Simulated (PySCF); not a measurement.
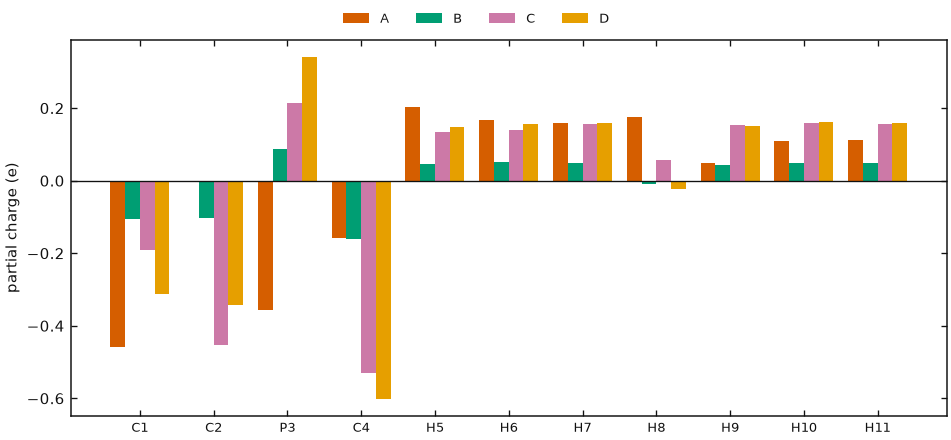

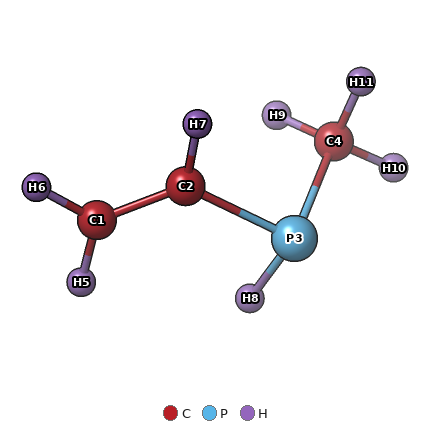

Atomic charges of C₃H₇P, SMILES C=CPC by 4 schemes, PBE0/pcSseg-1 (IEF-PCM acetone), PySCF, at a PBE0-D3(BJ)/def2-SVP geometry (no frequency check).

The schemes are ESP fit, Hirshfeld, IAO and Mulliken. Which series is which?

A: ESP fit (P3 −0.36 e); B: Hirshfeld (P3 0.09 e); C: Mulliken (P3 0.21 e); D: IAO (P3 0.34 e).

Note: one conformer of a flexible molecule.

The PBE0/pcSseg-1 NMR shielding run behind this (11 atoms in its input) took 7.2 s (wall time) on one thread of Arm Neoverse V1, with a peak memory of 0.54 GiB. The host was shared, so the time is rough.
